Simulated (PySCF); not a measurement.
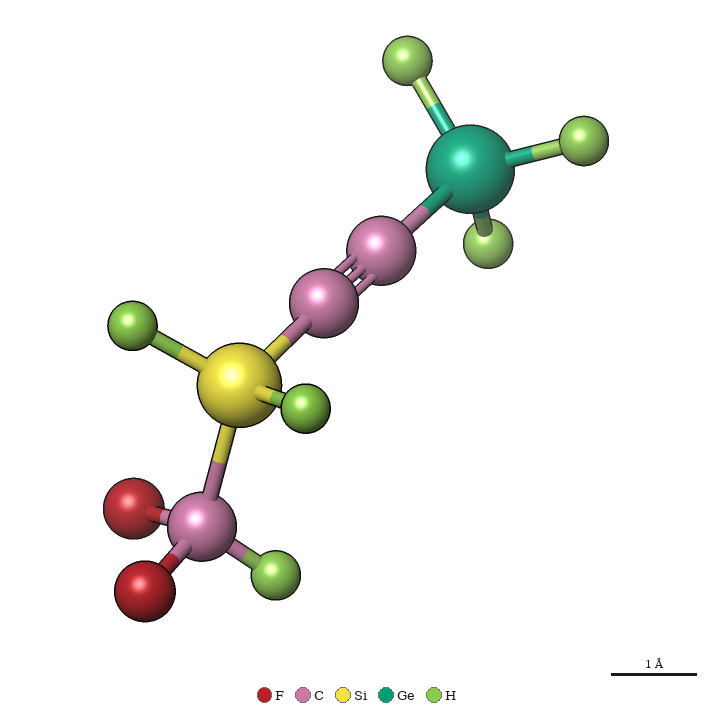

Double and triple bonds are drawn as two and three sticks.

Computed geometry: PBE0-D3(BJ)/def2-SVP optimisation. No frequency run is at hand to confirm it as a minimum.

### Count the atoms of each element.

C₃H₆F₂GeSi, 13 atoms: 3 carbon, 6 hydrogen, 2 fluorine, 1 germanium and 1 silicon.

### Name functional groups in it.

Among them: alkyne, C–F bond, Si–H bond.

Time and hardware: the PBE0-D3(BJ)/def2-SVP geometry optimisation behind this (13 atoms in its input) took 4.1 min of wall time on one thread (processor not recorded).
